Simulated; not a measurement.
## GaNH₃Cl: molecular dynamics (part 1 of 3)

The run: molecular dynamics of GaNH₃Cl. Method and program: RHF/def2-SVP.

It belongs to a series of runs on one base structure; here: dynamics from the start. Figures and captions count atoms from 1; the log counts them from 0 in places.

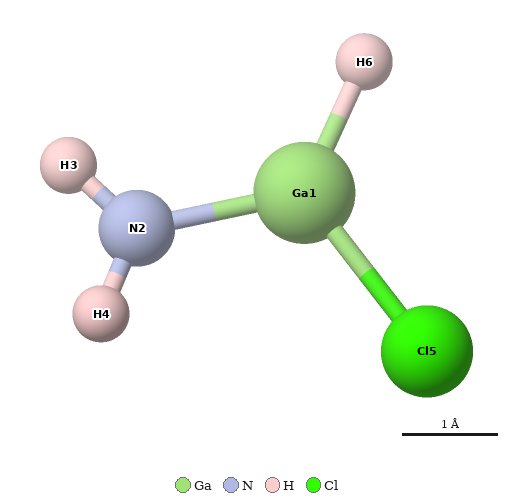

Figure 1. The structure as given in the input (ball-and-stick view, seen at a tilt; atoms are numbered from 1 in the order of the input). Sticks mark near contacts. Bond lengths as drawn: Cl–Ga 2.17 Å, Ga–H 1.55 Å, Ga–N 1.80 Å and H–N 1.00 Å.

Input:
```yaml
crystal:
  periodic: [false, false, false]
  atoms:
    - { symbol: Ga, position_ang: [-0.051144, -0.01428, 0.043847] }
    - { symbol: "N", position_ang: [0.017372, 0.000584, 1.844812] }
    - { symbol: H, position_ang: [-0.78302, -0.050418, 2.442919] }
    - { symbol: H, position_ang: [0.86765, 0.06076, 2.369414] }
    - { symbol: Cl, position_ang: [1.874197, 0.109515, -0.946468] }
    - { symbol: H, position_ang: [-1.344854, -0.106162, -0.809525] }
basis:
  gaussian: { orbitals: def2-SVP }
hamiltonian:
  xc: hf
md:
  timestep: 0.5
  n_steps: 166
  ensemble: nvt_langevin
  temperature: 1500.0
  initial_velocities: maxwell_boltzmann
  seed: 198583
  friction: 0.001
```

Launched with:
```bash
dft run input.yaml --threads 1 --pin off --max-ram 2048MiB --backend cpu --events-out ev --progress --plain --runs-dir out
```

What the program printed:
```
Engine: dft, aarch64-unknown-linux-gnu
Functional definition: HF
  exchange = exact_x
  correlation = 0
828 factors; integrals over basis functions are off by at most 3.0e-4 eV
mean field evaluation 1: about -66354.7668 eV, gradient 3.3e1 eV
mean field evaluation 2: about -66354.7981 eV, gradient 3.3e1 eV
mean field evaluation 4: about -66357.3520 eV, gradient 2.5e0 eV
mean field evaluation 8: about -66357.3752 eV, gradient 1.5e-1 eV
mean field -66357.37533594 eV, -2438.5885649515 hartree, gradient 5.5e-5 eV, S^2 0.000000; 0 other end points of the search recorded, 0 dependent functions left out
the calculation of the forces begins
reference -66357.37533594 eV, -2438.5885649515 hartree; 29, 29 occupied and 50, 50 virtual orbitals, 828 factors
md step     0: t =     0.00 fs  T =  1250.0 K  F+E_penalty+E_count = -66357.37533594 eV  E_kin = 0.969450 eV  (35 SCF iters)
these checks for a lower state are left out or cut short: starts, cluster_reference, orbital_swaps, neighbouring_geometries, increment
828 factors; integrals over basis functions are off by at most 3.1e-4 eV
mean field evaluation 16: about -66357.3720 eV, gradient 1.6e-4 eV
mean field -66357.37199961 eV, -2438.5884423434 hartree, gradient 2.0e-5 eV, S^2 0.000000; 0 other end points of the search recorded, 0 dependent functions left out
the calculation of the forces begins
reference -66357.37199961 eV, -2438.5884423434 hartree; 29, 29 occupied and 50, 50 virtual orbitals, 828 factors
md step     1: t =     0.50 fs  T =  1232.9 K  F+E_penalty+E_count = -66357.37199961 eV  E_kin = 0.956162 eV  (35 SCF iters)
[... from here on the SCF iterations and repeated set-up lines of each step are left out, up to the last step ...]
md step     2: t =     1.00 fs  T =  1225.5 K  F+E_penalty+E_count = -66357.36362181 eV  E_kin = 0.950466 eV  (29 SCF iters)
md step     3: t =     1.50 fs  T =  1252.2 K  F+E_penalty+E_count = -66357.35261624 eV  E_kin = 0.971136 eV  (29 SCF iters)
md step     4: t =     2.00 fs  T =  1219.1 K  F+E_penalty+E_count = -66357.34044827 eV  E_kin = 0.945481 eV  (28 SCF iters)
md step     5: t =     2.50 fs  T =  1217.3 K  F+E_penalty+E_count = -66357.32816358 eV  E_kin = 0.944109 eV  (28 SCF iters)
md step     6: t =     3.00 fs  T =  1184.4 K  F+E_penalty+E_count = -66357.31461864 eV  E_kin = 0.918582 eV  (29 SCF iters)
md step     7: t =     3.50 fs  T =  1185.3 K  F+E_penalty+E_count = -66357.29894512 eV  E_kin = 0.919284 eV  (28 SCF iters)
md step     8: t =     4.00 fs  T =  1182.2 K  F+E_penalty+E_count = -66357.28016630 eV  E_kin = 0.916901 eV  (29 SCF iters)
md step     9: t =     4.50 fs  T =  1151.6 K  F+E_penalty+E_count = -66357.25774571 eV  E_kin = 0.893131 eV  (28 SCF iters)
md step    10: t =     5.00 fs  T =  1116.2 K  F+E_penalty+E_count = -66357.23319215 eV  E_kin = 0.865711 eV  (28 SCF iters)
md step    11: t =     5.50 fs  T =  1095.8 K  F+E_penalty+E_count = -66357.20782187 eV  E_kin = 0.849836 eV  (29 SCF iters)
md step    12: t =     6.00 fs  T =  1072.6 K  F+E_penalty+E_count = -66357.18342695 eV  E_kin = 0.831838 eV  (28 SCF iters)
md step    13: t =     6.50 fs  T =  1038.7 K  F+E_penalty+E_count = -66357.16142045 eV  E_kin = 0.805572 eV  (29 SCF iters)
md step    14: t =     7.00 fs  T =  1012.4 K  F+E_penalty+E_count = -66357.14181006 eV  E_kin = 0.785141 eV  (28 SCF iters)
md step    15: t =     7.50 fs  T =  1001.4 K  F+E_penalty+E_count = -66357.12343897 eV  E_kin = 0.776662 eV  (29 SCF iters)
md step    16: t =     8.00 fs  T =  1015.0 K  F+E_penalty+E_count = -66357.10469177 eV  E_kin = 0.787202 eV  (28 SCF iters)
md step    17: t =     8.50 fs  T =  1014.9 K  F+E_penalty+E_count = -66357.08439511 eV  E_kin = 0.787101 eV  (29 SCF iters)
md step    18: t =     9.00 fs  T =  1002.7 K  F+E_penalty+E_count = -66357.06219087 eV  E_kin = 0.777660 eV  (27 SCF iters)
md step    19: t =     9.50 fs  T =   985.9 K  F+E_penalty+E_count = -66357.03971739 eV  E_kin = 0.764594 eV  (28 SCF iters)
md step    20: t =    10.00 fs  T =   943.6 K  F+E_penalty+E_count = -66357.01873358 eV  E_kin = 0.731833 eV  (27 SCF iters)
md step    21: t =    10.50 fs  T =   951.9 K  F+E_penalty+E_count = -66357.00043212 eV  E_kin = 0.738232 eV  (27 SCF iters)
md step    22: t =    11.00 fs  T =   932.4 K  F+E_penalty+E_count = -66356.98539978 eV  E_kin = 0.723139 eV  (27 SCF iters)
md step    23: t =    11.50 fs  T =   922.2 K  F+E_penalty+E_count = -66356.97365142 eV  E_kin = 0.715226 eV  (27 SCF iters)
md step    24: t =    12.00 fs  T =   904.6 K  F+E_penalty+E_count = -66356.96376967 eV  E_kin = 0.701601 eV  (36 SCF iters)
md step    25: t =    12.50 fs  T =   911.5 K  F+E_penalty+E_count = -66356.95431895 eV  E_kin = 0.706935 eV  (27 SCF iters)
md step    26: t =    13.00 fs  T =   934.0 K  F+E_penalty+E_count = -66356.94416798 eV  E_kin = 0.724362 eV  (28 SCF iters)
md step    27: t =    13.50 fs  T =   949.5 K  F+E_penalty+E_count = -66356.93306086 eV  E_kin = 0.736412 eV  (28 SCF iters)
md step    28: t =    14.00 fs  T =   927.3 K  F+E_penalty+E_count = -66356.92228960 eV  E_kin = 0.719144 eV  (27 SCF iters)
md step    29: t =    14.50 fs  T =   948.0 K  F+E_penalty+E_count = -66356.91309512 eV  E_kin = 0.735245 eV  (28 SCF iters)
md step    30: t =    15.00 fs  T =   933.6 K  F+E_penalty+E_count = -66356.90673786 eV  E_kin = 0.724101 eV  (28 SCF iters)
md step    31: t =    15.50 fs  T =   932.4 K  F+E_penalty+E_count = -66356.90387405 eV  E_kin = 0.723149 eV  (29 SCF iters)
md step    32: t =    16.00 fs  T =   942.2 K  F+E_penalty+E_count = -66356.90447579 eV  E_kin = 0.730713 eV  (28 SCF iters)
md step    33: t =    16.50 fs  T =   954.4 K  F+E_penalty+E_count = -66356.90854045 eV  E_kin = 0.740159 eV  (28 SCF iters)
md step    34: t =    17.00 fs  T =   964.2 K  F+E_penalty+E_count = -66356.91510654 eV  E_kin = 0.747786 eV  (28 SCF iters)
md step    35: t =    17.50 fs  T =  1001.9 K  F+E_penalty+E_count = -66356.92303643 eV  E_kin = 0.777026 eV  (27 SCF iters)
md step    36: t =    18.00 fs  T =   988.3 K  F+E_penalty+E_count = -66356.93188239 eV  E_kin = 0.766451 eV  (26 SCF iters)
md step    37: t =    18.50 fs  T =   984.7 K  F+E_penalty+E_count = -66356.94089057 eV  E_kin = 0.763727 eV  (27 SCF iters)
md step    38: t =    19.00 fs  T =  1017.5 K  F+E_penalty+E_count = -66356.94926657 eV  E_kin = 0.789114 eV  (27 SCF iters)
md step    39: t =    19.50 fs  T =  1034.4 K  F+E_penalty+E_count = -66356.95715172 eV  E_kin = 0.802273 eV  (27 SCF iters)
md step    40: t =    20.00 fs  T =  1025.6 K  F+E_penalty+E_count = -66356.96470036 eV  E_kin = 0.795415 eV  (27 SCF iters)
md step    41: t =    20.50 fs  T =  1047.6 K  F+E_penalty+E_count = -66356.97114254 eV  E_kin = 0.812481 eV  (27 SCF iters)
md step    42: t =    21.00 fs  T =  1046.1 K  F+E_penalty+E_count = -66356.97599389 eV  E_kin = 0.811301 eV  (27 SCF iters)
md step    43: t =    21.50 fs  T =  1050.7 K  F+E_penalty+E_count = -66356.97917664 eV  E_kin = 0.814907 eV  (28 SCF iters)
md step    44: t =    22.00 fs  T =  1073.9 K  F+E_penalty+E_count = -66356.98111590 eV  E_kin = 0.832891 eV  (29 SCF iters)
md step    45: t =    22.50 fs  T =  1032.2 K  F+E_penalty+E_count = -66356.98180766 eV  E_kin = 0.800513 eV  (29 SCF iters)
md step    46: t =    23.00 fs  T =  1056.7 K  F+E_penalty+E_count = -66356.98191103 eV  E_kin = 0.819552 eV  (28 SCF iters)
md step    47: t =    23.50 fs  T =  1053.7 K  F+E_penalty+E_count = -66356.98187521 eV  E_kin = 0.817190 eV  (28 SCF iters)
md step    48: t =    24.00 fs  T =  1030.0 K  F+E_penalty+E_count = -66356.98189803 eV  E_kin = 0.798856 eV  (28 SCF iters)
md step    49: t =    24.50 fs  T =  1031.4 K  F+E_penalty+E_count = -66356.98180213 eV  E_kin = 0.799883 eV  (29 SCF iters)
md step    50: t =    25.00 fs  T =  1026.1 K  F+E_penalty+E_count = -66356.98102365 eV  E_kin = 0.795774 eV  (36 SCF iters)
md step    51: t =    25.50 fs  T =  1026.2 K  F+E_penalty+E_count = -66356.97946673 eV  E_kin = 0.795842 eV  (28 SCF iters)
md step    52: t =    26.00 fs  T =  1063.0 K  F+E_penalty+E_count = -66356.97767681 eV  E_kin = 0.824442 eV  (28 SCF iters)
md step    53: t =    26.50 fs  T =  1047.4 K  F+E_penalty+E_count = -66356.97485128 eV  E_kin = 0.812326 eV  (28 SCF iters)
md step    54: t =    27.00 fs  T =  1047.7 K  F+E_penalty+E_count = -66356.97070237 eV  E_kin = 0.812572 eV  (27 SCF iters)
md step    55: t =    27.50 fs  T =  1084.7 K  F+E_penalty+E_count = -66356.96494554 eV  E_kin = 0.841288 eV  (27 SCF iters)
md step    56: t =    28.00 fs  T =  1105.9 K  F+E_penalty+E_count = -66356.95632360 eV  E_kin = 0.857656 eV  (27 SCF iters)
md step    57: t =    28.50 fs  T =  1080.5 K  F+E_penalty+E_count = -66356.94399997 eV  E_kin = 0.838005 eV  (36 SCF iters)
md step    58: t =    29.00 fs  T =  1061.6 K  F+E_penalty+E_count = -66356.92818531 eV  E_kin = 0.823314 eV  (27 SCF iters)
md step    59: t =    29.50 fs  T =  1025.9 K  F+E_penalty+E_count = -66356.90990251 eV  E_kin = 0.795657 eV  (28 SCF iters)
md step    60: t =    30.00 fs  T =  1017.0 K  F+E_penalty+E_count = -66356.89005668 eV  E_kin = 0.788758 eV  (28 SCF iters)
md step    61: t =    30.50 fs  T =   968.6 K  F+E_penalty+E_count = -66356.86995156 eV  E_kin = 0.751209 eV  (29 SCF iters)
md step    62: t =    31.00 fs  T =   942.0 K  F+E_penalty+E_count = -66356.84983430 eV  E_kin = 0.730611 eV  (28 SCF iters)
md step    63: t =    31.50 fs  T =   895.6 K  F+E_penalty+E_count = -66356.82954243 eV  E_kin = 0.694578 eV  (35 SCF iters)
md step    64: t =    32.00 fs  T =   834.0 K  F+E_penalty+E_count = -66356.81032732 eV  E_kin = 0.646844 eV  (28 SCF iters)
md step    65: t =    32.50 fs  T =   808.1 K  F+E_penalty+E_count = -66356.79233943 eV  E_kin = 0.626719 eV  (29 SCF iters)
md step    66: t =    33.00 fs  T =   765.0 K  F+E_penalty+E_count = -66356.77496311 eV  E_kin = 0.593337 eV  (29 SCF iters)
md step    67: t =    33.50 fs  T =   737.8 K  F+E_penalty+E_count = -66356.75822973 eV  E_kin = 0.572190 eV  (35 SCF iters)
md step    68: t =    34.00 fs  T =   683.2 K  F+E_penalty+E_count = -66356.74277889 eV  E_kin = 0.529848 eV  (34 SCF iters)
md step    69: t =    34.50 fs  T =   644.3 K  F+E_penalty+E_count = -66356.72954707 eV  E_kin = 0.499696 eV  (26 SCF iters)
md step    70: t =    35.00 fs  T =   643.8 K  F+E_penalty+E_count = -66356.71881055 eV  E_kin = 0.499268 eV  (26 SCF iters)
md step    71: t =    35.50 fs  T =   645.6 K  F+E_penalty+E_count = -66356.71017641 eV  E_kin = 0.500682 eV  (27 SCF iters)
md step    72: t =    36.00 fs  T =   627.9 K  F+E_penalty+E_count = -66356.70439628 eV  E_kin = 0.486960 eV  (26 SCF iters)
md step    73: t =    36.50 fs  T =   617.9 K  F+E_penalty+E_count = -66356.70283460 eV  E_kin = 0.479215 eV  (27 SCF iters)
md step    74: t =    37.00 fs  T =   617.7 K  F+E_penalty+E_count = -66356.70514248 eV  E_kin = 0.479035 eV  (27 SCF iters)
md step    75: t =    37.50 fs  T =   612.8 K  F+E_penalty+E_count = -66356.71105356 eV  E_kin = 0.475237 eV  (26 SCF iters)
md step    76: t =    38.00 fs  T =   615.0 K  F+E_penalty+E_count = -66356.71926827 eV  E_kin = 0.476995 eV  (36 SCF iters)
md step    77: t =    38.50 fs  T =   650.9 K  F+E_penalty+E_count = -66356.72924491 eV  E_kin = 0.504785 eV  (35 SCF iters)
md step    78: t =    39.00 fs  T =   665.0 K  F+E_penalty+E_count = -66356.74077847 eV  E_kin = 0.515771 eV  (34 SCF iters)
md step    79: t =    39.50 fs  T =   668.1 K  F+E_penalty+E_count = -66356.75327793 eV  E_kin = 0.518188 eV  (34 SCF iters)
md step    80: t =    40.00 fs  T =   667.0 K  F+E_penalty+E_count = -66356.76564855 eV  E_kin = 0.517278 eV  (34 SCF iters)
md step    81: t =    40.50 fs  T =   701.6 K  F+E_penalty+E_count = -66356.77801479 eV  E_kin = 0.544159 eV  (34 SCF iters)
md step    82: t =    41.00 fs  T =   727.5 K  F+E_penalty+E_count = -66356.79080190 eV  E_kin = 0.564198 eV  (34 SCF iters)
md step    83: t =    41.50 fs  T =   748.5 K  F+E_penalty+E_count = -66356.80287780 eV  E_kin = 0.580490 eV  (35 SCF iters)
md step    84: t =    42.00 fs  T =   766.0 K  F+E_penalty+E_count = -66356.81398357 eV  E_kin = 0.594080 eV  (35 SCF iters)
md step    85: t =    42.50 fs  T =   763.3 K  F+E_penalty+E_count = -66356.82206773 eV  E_kin = 0.591963 eV  (35 SCF iters)
md step    86: t =    43.00 fs  T =   759.9 K  F+E_penalty+E_count = -66356.82497003 eV  E_kin = 0.589374 eV  (35 SCF iters)
md step    87: t =    43.50 fs  T =   776.1 K  F+E_penalty+E_count = -66356.82297840 eV  E_kin = 0.601940 eV  (36 SCF iters)
md step    88: t =    44.00 fs  T =   776.6 K  F+E_penalty+E_count = -66356.81786356 eV  E_kin = 0.602270 eV  (35 SCF iters)
md step    89: t =    44.50 fs  T =   808.0 K  F+E_penalty+E_count = -66356.81168925 eV  E_kin = 0.626616 eV  (36 SCF iters)
md step    90: t =    45.00 fs  T =   812.7 K  F+E_penalty+E_count = -66356.80454046 eV  E_kin = 0.630275 eV  (35 SCF iters)
md step    91: t =    45.50 fs  T =   815.6 K  F+E_penalty+E_count = -66356.79740213 eV  E_kin = 0.632566 eV  (36 SCF iters)
md step    92: t =    46.00 fs  T =   824.7 K  F+E_penalty+E_count = -66356.79017510 eV  E_kin = 0.639631 eV  (36 SCF iters)
md step    93: t =    46.50 fs  T =   821.0 K  F+E_penalty+E_count = -66356.78131707 eV  E_kin = 0.636724 eV  (35 SCF iters)
md step    94: t =    47.00 fs  T =   800.2 K  F+E_penalty+E_count = -66356.77148514 eV  E_kin = 0.620591 eV  (29 SCF iters)
md step    95: t =    47.50 fs  T =   804.4 K  F+E_penalty+E_count = -66356.76126596 eV  E_kin = 0.623876 eV  (28 SCF iters)
md step    96: t =    48.00 fs  T =   773.9 K  F+E_penalty+E_count = -66356.75109035 eV  E_kin = 0.600236 eV  (28 SCF iters)
md step    97: t =    48.50 fs  T =   759.2 K  F+E_penalty+E_count = -66356.74059281 eV  E_kin = 0.588781 eV  (28 SCF iters)
md step    98: t =    49.00 fs  T =   742.5 K  F+E_penalty+E_count = -66356.72949964 eV  E_kin = 0.575889 eV  (37 SCF iters)
md step    99: t =    49.50 fs  T =   711.0 K  F+E_penalty+E_count = -66356.71734564 eV  E_kin = 0.551448 eV  (27 SCF iters)
md step   100: t =    50.00 fs  T =   723.7 K  F+E_penalty+E_count = -66356.70408161 eV  E_kin = 0.561291 eV  (34 SCF iters)
md step   101: t =    50.50 fs  T =   684.5 K  F+E_penalty+E_count = -66356.68776599 eV  E_kin = 0.530879 eV  (35 SCF iters)
md step   102: t =    51.00 fs  T =   681.2 K  F+E_penalty+E_count = -66356.66757074 eV  E_kin = 0.528309 eV  (35 SCF iters)
md step   103: t =    51.50 fs  T =   659.8 K  F+E_penalty+E_count = -66356.64588250 eV  E_kin = 0.511682 eV  (28 SCF iters)
md step   104: t =    52.00 fs  T =   623.8 K  F+E_penalty+E_count = -66356.62489676 eV  E_kin = 0.483767 eV  (28 SCF iters)
md step   105: t =    52.50 fs  T =   585.8 K  F+E_penalty+E_count = -66356.60756284 eV  E_kin = 0.454327 eV  (28 SCF iters)
md step   106: t =    53.00 fs  T =   591.7 K  F+E_penalty+E_count = -66356.59523607 eV  E_kin = 0.458882 eV  (28 SCF iters)
md step   107: t =    53.50 fs  T =   577.7 K  F+E_penalty+E_count = -66356.58719718 eV  E_kin = 0.448010 eV  (27 SCF iters)
md step   108: t =    54.00 fs  T =   569.5 K  F+E_penalty+E_count = -66356.58251492 eV  E_kin = 0.441693 eV  (26 SCF iters)
```

Cost: the run behind this (6 atoms in its input) took 5.9 min of wall time on one thread of Arm Neoverse N1, with a peak memory of 0.14 GiB. The host was shared, and the program was a development build.
